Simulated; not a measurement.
# AlAs and InAs mixed: the bands of AlInAs₂

An alloy of AlAs and InAs with 50 % of InAs (AlInAs₂, 16 atoms in one periodic arrangement; its atoms are relaxed, its cell lies between those of the end members). It has the zinc-blende structure. Each dot is a level of the alloy's cell, equal ones taken together; its area is the share that it holds at that wave vector k of the small cell. Calculated with the LDA functional (a plane-wave cutoff of 420 eV and 4 × 4 × 4 k-points). Zero is the highest filled state on the path.

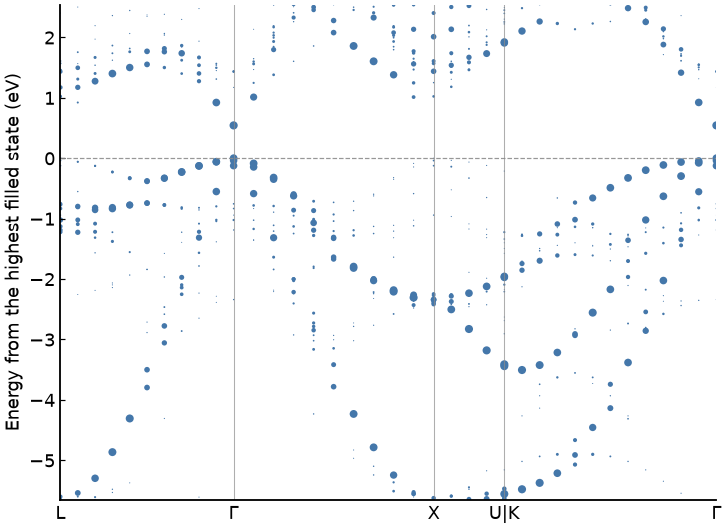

Listed are the band edges at the labelled points, among levels that hold over a fifth of a state. Levels within 0.08 eV are counted together, so the share can exceed one. Of the labelled points, Γ has the lowest empty level, at 0.54 eV.

| point | highest filled level (eV) | small-cell states held | lowest empty level (eV) | small-cell states held  |
| --- | --- | --- | --- | --- |
| L | −0.76 | 0.63 | 1.17 | 0.27 |
| Γ | 0.00 | 1.66 | 0.54 | 0.96 |
| X | −2.25 | 0.39 | 1.43 | 0.63 |
| U | −1.97 | 0.81 | 1.92 | 0.82 |
| K | −1.96 | 0.85 | 1.91 | 0.81 |

One arrangement and one direction of each kind are shown; averaging over many would merge split levels into broadened bands. The functional's gaps are too small as a rule. The run has no spin–orbit coupling, which matters for As and In.

Run time: 48 s on 4 threads of Intel Xeon Platinum 8375C at 2.90GHz (Ice Lake), shared host (SCF, states at listed k-points and DOS, LDA, AlInAs2, 16 atoms, k-mesh 4×4×4, cutoff 420 eV).
